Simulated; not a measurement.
# Density-of-states calculation, with input and output: CaTiSnO$_{6}$

The run: density-of-states calculation of CaTiSnO$_{6}$ (P1, 18 atoms in the cell). Method and program: DFT PBEsol, scalar-relativistic, plane waves, PAW, no spin polarisation.

The structure was built on a prototype by a generator; it need not be a known phase. It belongs to a series of runs on one base structure; here: elements placed on the fluorite lattice at random, relaxed. Figures and captions count atoms from 1; the log counts them from 0 in places.

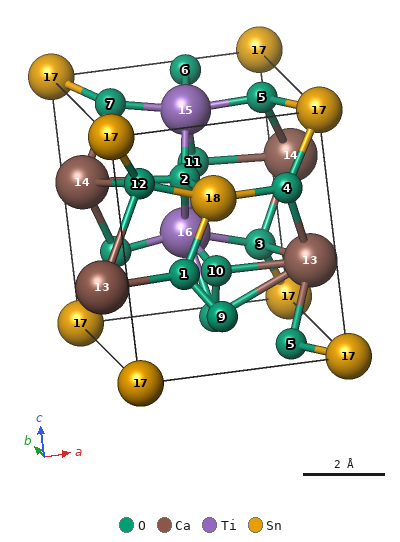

Figure 1. The structure (ball-and-stick view of the cell of the calculation, set on other vectors, seen slightly off an axis; atoms are numbered from 1 in the order of the input).

### The input
```yaml
crystal:
  lattice:
    - [5.22429, 2.595454, -2.545056]
    - [2.688156, 5.208877, 2.715048]
    - [5.176199, -2.446015, 2.598313]
  atoms:
    - { symbol: O, position: [0.4021964077, 0.3469186891, 0.6641527668] }
    - { symbol: O, position: [0.846821303, 0.6641934711, 0.5499794446] }
    - { symbol: O, position: [0.9500992684, 0.2889850014, 0.1612085955] }
    - { symbol: O, position: [0.2429429217, 0.6886875917, 0.1754771773] }
    - { symbol: O, position: [0.6734249567, 0.9903541366, 0.1756976108] }
    - { symbol: O, position: [0.2226593798, 0.0273628079, 0.4191044257] }
    - { symbol: O, position: [0.3701591614, 0.9494872658, 0.8104666756] }
    - { symbol: O, position: [0.7865424703, 0.2910478481, 0.8083611102] }
    - { symbol: O, position: [0.637852036, 0.1757667885, 0.5244553532] }
    - { symbol: O, position: [0.1869278996, 0.2627129278, 0.4356083868] }
    - { symbol: O, position: [0.5511937571, 0.6376624311, 0.4186224747] }
    - { symbol: O, position: [0.0386580636, 0.7405701353, 0.8331161555] }
    - { symbol: Ca, position: [0.3452753424, 0.3124770964, 0.0369450912] }
    - { symbol: Ca, position: [0.6836619363, 0.6567766426, 0.992225999] }
    - { symbol: Ti, position: [0.5398655262, 0.9276069013, 0.4941463126] }
    - { symbol: Ti, position: [0.8289194903, 0.3620257945, 0.4971377516] }
    - { symbol: Sn, position: [0.0084225717, 0.0056477947, 0.9988020346] }
    - { symbol: Sn, position: [0.1873590318, 0.6624006747, 0.5089403148] }
basis:
  ecutwfc: 420
kpoints:
  mp_grid: { grid: [4, 4, 4] }
hamiltonian:
  xc: pbesol
scf:
  occupations: { method: gaussian, width: 0.02 }
  n_extra_bands: 9
output:
  forces: true
  stress: true
  eigenvalues: true
  populations: true
  dos:
    method: { smearing: { sigma: 0.1, scheme: gaussian } }
    projected: true
    de: 0.02
```

Run on 4 threads of Arm Neoverse V1, 24 GiB of memory available, shared host.

Run as:
```bash
dft run input.yaml --threads 4 --pin off --max-ram 9216MiB --backend cpu --events-out ev --progress --plain --runs-dir out
```

### What the program printed
```
scf.n_extra_bands = 9 over 72 filled bands (N_el = 144.0): the run solves 81 bands
Engine: dft, aarch64-unknown-linux-gnu
Pseudopotentials: kind: paw
Pseudopotential: O, paw, valence charge 6, recommended cutoff 420 eV (normal), O.paw
Pseudopotential: Ca, paw, valence charge 10, recommended cutoff 420 eV (normal), Ca.paw
Pseudopotential: Ti, paw, valence charge 12, recommended cutoff 420 eV (normal), Ti.paw
Pseudopotential: Sn, paw, valence charge 14, recommended cutoff 420 eV (normal), Sn.paw
Functional definition: PBEsol
  exchange = pbesol_x
  correlation = pbesol_c
Crystal: 18 atoms, lattice volume = 209.104 Å³
Basis set: ecut = 420 eV, 4095 PW (Γ), exchange–correlation on 90×90×90 points (8 copies of the dense FFT grid, shifted against one another)
Bands: 81, of which v1, the nominal top of the filled ones, is band 72 counted from 1 (71 counted from 0)
Symmetry: 1 space group operations
Space group: P1 (ITA 1), of the structure as read, at distance tolerance 5.9e-5 Å
k-points: 36 of 64 (time reversal used)
Non-local potential: O, projectors of the file, l = 0: 2, l = 1: 2, l = 2: 1
Non-local potential: Ca, projectors of the file, l = 0: 3, l = 1: 2, l = 2: 2
Non-local potential: Ti, projectors of the file, l = 0: 3, l = 1: 2, l = 2: 3, l = 3: 1
Non-local potential: Sn, projectors of the file, l = 0: 2, l = 1: 2, l = 2: 2, l = 3: 2
PAW form: soft (Blöchl's): semilocal exchange-correlation on the pseudo side does not see the compensation charge
PAW frozen core: O, regenerated for the run's functional, and the local potential with it (the file was generated under x = pbe(κ = 0.804, μ = 0.2195149727645171), c = pbe(β = 0.06672455060314922))
PAW frozen core: Ca, regenerated for the run's functional, and the local potential with it (the file was generated under x = pbe(κ = 0.804, μ = 0.2195149727645171), c = pbe(β = 0.06672455060314922))
PAW frozen core: Ti, regenerated for the run's functional, and the local potential with it (the file was generated under x = pbe(κ = 0.804, μ = 0.2195149727645171), c = pbe(β = 0.06672455060314922))
PAW frozen core: Sn, regenerated for the run's functional, and the local potential with it (the file was generated under x = pbe(κ = 0.804, μ = 0.2195149727645171), c = pbe(β = 0.06672455060314922))
PAW one-centre angular grid: O, 110 points (default); XC on 64 Gauss nodes
PAW one-centre angular grid: Ca, 110 points (default); XC on 64 Gauss nodes
PAW one-centre angular grid: Ti, 590 points (default); XC on 64 Gauss nodes
PAW one-centre angular grid: Sn, 590 points (default); XC on 64 Gauss nodes
Initial density: superposition of atomic densities (neutral atoms: chi_scale 0, normalization atom), corrected by the library's trained network
Initial wavefunctions: pseudopotential atomic-orbital guess
Functional: x = pbesol(κ = 0.804, μ = 0.12345679012345678), c = pbesol(β = 0.046)
SCF iter   1: F=—  HF=-27174.031887 eV  |F-HF|=—  |Δ(HF+E_count)|=         —  Δρ=2.09e-2  dr2=8.87e-1  ethr=1.77e-3  ⟨swp⟩=8.0  Hψ=13212  notcnv=0
preconditioner: auto → Resta (q_TF=auto, 2.564 Å⁻¹)  ε∞=5.5  [insulator: Δε(μ)=2.161 eV  Ē_g=13.524 eV  σ=0.020 eV  W_gap=1.00  n_scr=62 (ndim 8)  ℏωp=28.6 eV  f_vac=0.042  D(μ)=0.00/eV (n_scr^D=0)  ε∞_Penn≈5.5]
SCF iter   2: F=—  HF=-27173.874809 eV  |F-HF|=—  |Δ(HF+E_count)|=   1.57e-1  Δρ=9.26e-3  dr2=1.83e-1  ethr=6.16e-4  ⟨swp⟩=2.6  Hψ=6021  notcnv=0  defer=60
SCF iter   3: F=—  HF=-27173.843580 eV  |F-HF|=—  |Δ(HF+E_count)|=   3.12e-2  Δρ=2.87e-3  dr2=1.69e-2  ethr=1.27e-4  ⟨swp⟩=3.0  Hψ=5232  notcnv=0  defer=60
SCF iter   4: F=—  HF=-27173.840622 eV  |F-HF|=—  |Δ(HF+E_count)|=   2.96e-3  Δρ=1.15e-3  dr2=3.74e-3  ethr=1.17e-5  ⟨swp⟩=2.0  Hψ=4215  notcnv=0  defer=60
SCF iter   5: F=—  HF=-27173.840159 eV  |F-HF|=—  |Δ(HF+E_count)|=   4.63e-4  Δρ=5.18e-4  dr2=6.55e-4  ethr=2.60e-6  ⟨swp⟩=2.0  Hψ=4176  notcnv=0  defer=60
SCF iter   6: F=—  HF=-27173.840121 eV  |F-HF|=—  |Δ(HF+E_count)|=   3.74e-5  Δρ=1.85e-4  dr2=7.53e-5  ethr=4.55e-7  ⟨swp⟩=2.0  Hψ=4183  notcnv=0  defer=60
SCF iter   7: F=—  HF=-27173.840024 eV  |F-HF|=—  |Δ(HF+E_count)|=   9.74e-5  Δρ=1.18e-4  dr2=3.16e-5  ethr=5.23e-8  ⟨swp⟩=2.0  Hψ=4373  notcnv=0  defer=60
SCF iter   8: F=—  HF=-27173.840027 eV  |F-HF|=—  |Δ(HF+E_count)|=   2.96e-6  Δρ=4.27e-5  dr2=3.76e-6  ethr=2.19e-8  ⟨swp⟩=2.0  Hψ=4283  notcnv=0  defer=60
SCF iter   9: F=—  HF=-27173.840028 eV  |F-HF|=—  |Δ(HF+E_count)|=   1.03e-6  Δρ=1.96e-5  dr2=8.23e-7  ethr=2.61e-9  ⟨swp⟩=2.0  Hψ=4226  notcnv=0  defer=60
SCF iter  10: F=—  HF=-27173.840028 eV  |F-HF|=—  |Δ(HF+E_count)|=   2.41e-7  Δρ=7.72e-6  dr2=1.15e-7  ethr=5.72e-10  ⟨swp⟩=2.0  Hψ=4285  notcnv=0  defer=60
SCF iter  11: F=-27173.840028 eV  HF=-27173.840028 eV  |F-HF|=3.35e-8  |Δ(HF+E_count)|=   9.90e-8  Δρ=5.00e-6  dr2=5.87e-8  ethr=6.94e-11  ⟨swp⟩=11.1  Hψ=11348  notcnv=0
SCF 1 converged in 11 iterations: F = -27173.840028 eV  dr2 = 5.87e-8
  greatest PAW one-centre occupation: 0.999 electrons in one spin orbital (limit 2), on the Ti atom at site 14 (counted from 0), in its partial waves of l = 0
```

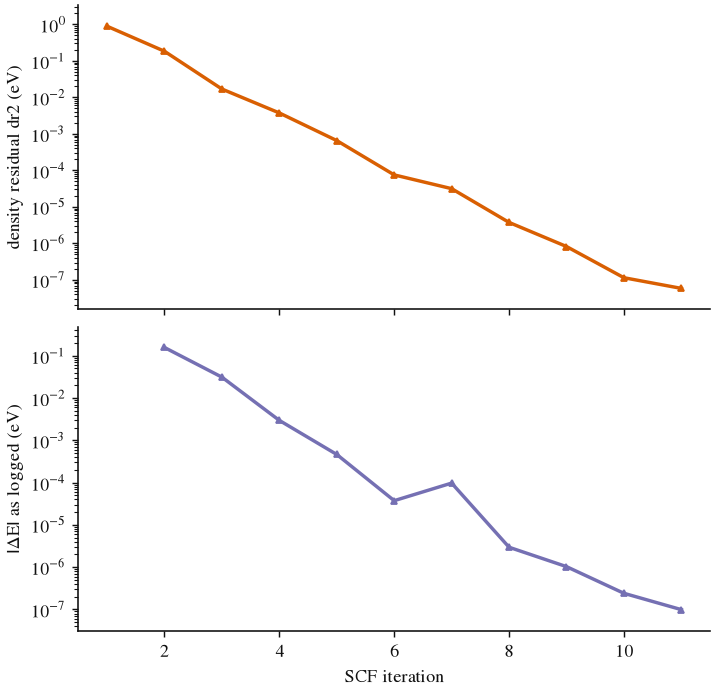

Figure 2. Convergence of the self-consistent field: density residual dr2 and size of the energy change against the SCF iteration. The residual falls at every step.

```
SCF converged after 11 iterations
Free energy (F): -27173.840028 eV
Harris-Foulkes:  -27173.840028 eV  (|F-HF|=3.35e-8)
Internal energy: -27173.840028 eV  (E = F + TS)
E sigma→0 (E₀):  -27173.840028 eV
Fermi energy:    9.665080 eV
--- Per-component energies (eV) ---
  E_band       = -788.161935
  E_kinetic    = 3578.544685
  E_local      = -8963.157072  (includes V_loc(G=0)·N_el)
  E_nonlocal   = 663.077542
  E_hartree    = 3730.985787
  E_xc         = -2096.229105
  E_vxc        = -1899.261768  (∫ρ·V_xc dr)
  E_paw        = -13690.130911  (= ΣΔE_a)
  E_vpaw       = -1629.366020  (= ΣTr[D̂ρ^β])
  E_aug_tail   = 0.029353  (compensation charges beyond the density's cutoff)
  E_ewald      = -10398.469799
  E_core_change = 1.509492  (= ΣΔE_core)
  E_smearing   = -0.000000  (= −TS)
  E_closure    = 0.000000  (closes the sum)
  Σ components = -27173.840028   (vs F -27173.840028, Δ=0.00e0)
--- Forces (eV/Å), atoms counted from 1 ---
  atom   1  O      0.00610259    -0.00797612     0.00083444
  atom   2  O      0.01689865    -0.00291843    -0.00909747
  atom   3  O      0.00905370     0.00297532    -0.03060334
  atom   4  O     -0.00703036     0.00815543    -0.00092544
  atom   5  O     -0.00391488     0.01155641    -0.00632779
  atom   6  O     -0.02206628    -0.00924673     0.00337694
  atom   7  O      0.01045037    -0.01571095     0.03035308
  atom   8  O     -0.00465295    -0.00853955    -0.00411648
  atom   9  O      0.00984176     0.00447865     0.01266496
  atom  10  O      0.00000926     0.00675076     0.00620824
  atom  11  O     -0.00171319     0.00702064     0.00421689
  atom  12  O     -0.00256724    -0.01096891    -0.00108423
  atom  13  Ca     0.00154891     0.00838059    -0.00601202
  atom  14  Ca     0.00289670    -0.00406893    -0.00431821
  atom  15  Ti    -0.00381497     0.00801091    -0.02801149
  atom  16  Ti    -0.00258800     0.00381477     0.02149936
  atom  17  Sn    -0.01219989    -0.00178727     0.01032750
  atom  18  Sn     0.00372007     0.00017871     0.00097329
  max |Σ_I F_I| component: 1.05e-4 eV/Å
--- Stress (GPa, compression-positive) ---
        0.053205       0.069602       0.159937
        0.069602       0.005095      -0.075352
        0.159936      -0.075352       0.157628
  P = ⅓ Tr σ = 0.0720 GPa (0.720 kbar)
--- Band table (eV; the first three rows and the last of 36) ---
  k-point 0: bands = ["-47.7860", "-47.7000", "-29.3870", "-29.3456", "-24.3517", "-24.2258", "-24.1903", "-24.1204", "-24.0752", "-24.0542", "-13.6981", "-13.3294", "-12.4452", "-12.1884", "-11.9610", "-11.8902", "-11.7745", "-11.7539", "-11.6672", "-11.3119", "-11.2528", "-11.2231", "-10.6675", "-10.6435", "-10.6270", "-10.5566", "-10.5352", "-10.5163", "-9.0532", "-8.3810", "-8.2292", "-7.8878", "-7.7148", "-7.4845", "-7.0697", "-6.8245", "-6.5518", "-5.8634", "0.4268", "1.8952", "2.0475", "2.1289", "2.7531", "3.0045", "3.4893", "3.6934", "4.4055", "4.6465", "4.6991", "4.9273", "5.1835", "5.4548", "5.4755", "5.6902", "5.8382", "5.9751", "6.3021", "6.5295", "6.6067", "6.7739", "6.8431", "6.9369", "7.0000", "7.1239", "7.3334", "7.4036", "7.5729", "7.6881", "7.9178", "8.1332", "8.2956", "8.4112", "11.0008", "11.5064", "11.6516", "11.8056", "11.9285", "12.2417", "12.3183", "12.6202", "13.1400"]
  k-point 1: bands = ["-47.7860", "-47.7000", "-29.3870", "-29.3456", "-24.3516", "-24.2258", "-24.1902", "-24.1204", "-24.0752", "-24.0542", "-13.7300", "-13.2948", "-12.4575", "-12.1961", "-11.9534", "-11.8868", "-11.7771", "-11.7431", "-11.6539", "-11.3122", "-11.2528", "-11.2233", "-10.6549", "-10.6408", "-10.6276", "-10.5577", "-10.5403", "-10.5148", "-8.9543", "-8.4558", "-8.3465", "-7.9348", "-7.7389", "-7.4336", "-7.0621", "-6.7633", "-6.5255", "-5.8833", "0.5084", "1.8479", "2.1013", "2.2362", "2.7945", "3.0372", "3.4465", "3.6559", "4.1585", "4.5195", "4.8041", "4.8888", "5.1712", "5.3493", "5.4451", "5.7985", "5.8186", "6.0861", "6.3230", "6.5189", "6.6413", "6.7117", "6.8043", "6.9191", "7.1400", "7.2061", "7.2942", "7.3417", "7.4497", "7.6881", "8.0037", "8.1167", "8.2291", "8.3453", "11.2479", "11.5706", "11.6899", "11.8598", "11.9223", "12.2010", "12.4330", "12.7380", "13.1404"]
  k-point 2: bands = ["-47.7860", "-47.7000", "-29.3871", "-29.3456", "-24.3516", "-24.2258", "-24.1900", "-24.1204", "-24.0752", "-24.0542", "-13.7575", "-13.2646", "-12.4697", "-12.2033", "-11.9463", "-11.8835", "-11.7764", "-11.7356", "-11.6407", "-11.3127", "-11.2527", "-11.2235", "-10.6489", "-10.6362", "-10.6252", "-10.5580", "-10.5409", "-10.5150", "-8.7475", "-8.6630", "-8.4473", "-7.9059", "-7.8021", "-7.4116", "-7.0723", "-6.6843", "-6.4948", "-5.9081", "0.5911", "1.8102", "2.1292", "2.3655", "2.8245", "3.1090", "3.3523", "3.6228", "4.2480", "4.2842", "4.6069", "4.8002", "5.2454", "5.3300", "5.6540", "5.7657", "5.8414", "5.9990", "6.2322", "6.4532", "6.6887", "6.6975", "6.8351", "6.9340", "7.1258", "7.2610", "7.2667", "7.3199", "7.4935", "7.6961", "8.0509", "8.1256", "8.2159", "8.2807", "11.3497", "11.7104", "11.7749", "11.8752", "11.9781", "12.1635", "12.5019", "12.8702", "13.1108"]
  k-point 35: bands = ["-47.7859", "-47.7001", "-29.3853", "-29.3473", "-24.3542", "-24.2268", "-24.1814", "-24.1093", "-24.0761", "-24.0702", "-13.6580", "-13.3468", "-12.4618", "-12.1662", "-11.9460", "-11.9129", "-11.7713", "-11.7314", "-11.6298", "-11.3231", "-11.2500", "-11.2173", "-10.7576", "-10.7172", "-10.6542", "-10.5490", "-10.5340", "-10.4654", "-8.7888", "-8.6457", "-8.5066", "-7.7908", "-7.5976", "-7.4028", "-7.0817", "-6.8910", "-6.3789", "-5.9189", "1.2020", "1.3249", "1.9251", "2.4857", "2.7960", "3.1196", "3.2905", "3.4076", "4.0939", "4.4911", "4.6089", "5.0155", "5.1371", "5.2902", "5.5800", "5.7132", "5.9158", "6.0545", "6.1793", "6.3616", "6.5652", "6.6444", "6.7364", "6.9785", "7.0895", "7.2470", "7.3792", "7.4557", "7.5241", "7.7305", "7.9172", "8.0146", "8.3223", "8.5152", "11.3062", "11.5764", "11.6813", "11.7579", "12.0084", "12.2022", "12.4766", "13.1910", "13.2697"]
--- Löwdin populations: 18 sites ---
  site symbol       q [e]
     0      O      6.4688
     1      O      6.7322
     2      O      6.9055
     3      O      6.8915
     4      O      6.8616
     5      O      6.3763
     6      O      6.8231
     7      O      6.8090
     8      O      6.3530
     9      O      6.3808
    10      O      6.7047
    11      O      6.8784
    12     Ca      8.2874
    13     Ca      8.2875
    14     Ti     10.7114
    15     Ti     10.7093
    16     Sn     12.4130
    17     Sn     12.4089
  spilling = 0.006929 (of n_electrons = 144.000000)
```

### File populations.tsv
```
# site	symbol	l	j	q
# orbitals = lowdin
# n_electrons = 144.000000
# spilling = 0.006929
0	O	0_2S	-	1.768062
0	O	1_2P	-	4.700734
1	O	0_2S	-	1.750067
1	O	1_2P	-	4.982155
2	O	0_2S	-	1.787504
2	O	1_2P	-	5.117955
3	O	0_2S	-	1.778339
3	O	1_2P	-	5.113147
4	O	0_2S	-	1.776953
4	O	1_2P	-	5.084628
5	O	0_2S	-	1.776486
5	O	1_2P	-	4.599792
6	O	0_2S	-	1.771950
6	O	1_2P	-	5.051103
7	O	0_2S	-	1.776633
7	O	1_2P	-	5.032389
8	O	0_2S	-	1.751298
8	O	1_2P	-	4.601694
9	O	0_2S	-	1.780301
9	O	1_2P	-	4.600488
10	O	0_2S	-	1.745331
10	O	1_2P	-	4.959327
11	O	0_2S	-	1.759634
11	O	1_2P	-	5.118743
12	Ca	0_3S	-	1.985832
12	Ca	0_4S	-	0.314902
12	Ca	1_3P	-	5.986704
13	Ca	0_3S	-	1.985285
13	Ca	0_4S	-	0.314731
13	Ca	1_3P	-	5.987435
14	Ti	0_3S	-	1.927222
14	Ti	0_4S	-	0.434622
14	Ti	1_3P	-	5.987934
14	Ti	2_3D	-	2.361631
15	Ti	0_3S	-	1.930597
15	Ti	0_4S	-	0.428096
15	Ti	1_3P	-	5.986530
15	Ti	2_3D	-	2.364090
16	Sn	0_5S	-	0.930523
16	Sn	1_5P	-	1.489577
16	Sn	2_4D	-	9.992914
17	Sn	0_5S	-	0.954226
17	Sn	1_5P	-	1.467864
17	Sn	2_4D	-	9.986778
```

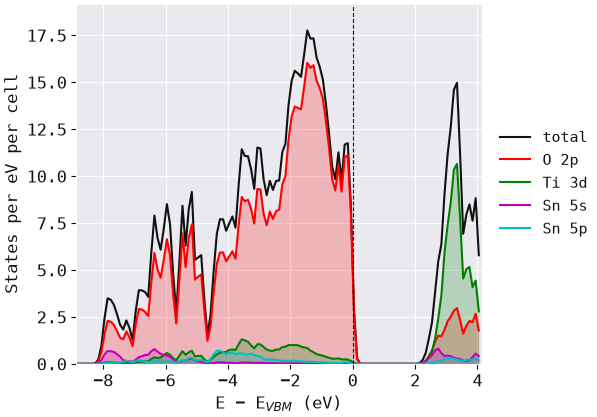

Figure 3. Density of states (projected on Löwdin-orthogonalised atomic shells), with energies from the valence-band top. There is a gap of 2.29 eV on the k-point mesh.

### Summary

- outcome: converged
- space group (tolerance 0.01 Å): P1 (1)
- electrons treated: 144
- free energy: −27173.8400 eV
- Fermi energy: 9.665 eV
- gap on the k-point mesh: 2.29 eV
- pressure: 0.07 GPa
- largest force (length of the vector): 0.036 eV/Å
- wall time: 33 s (CPU time 2.1 min)
- peak memory: 0.91 GiB
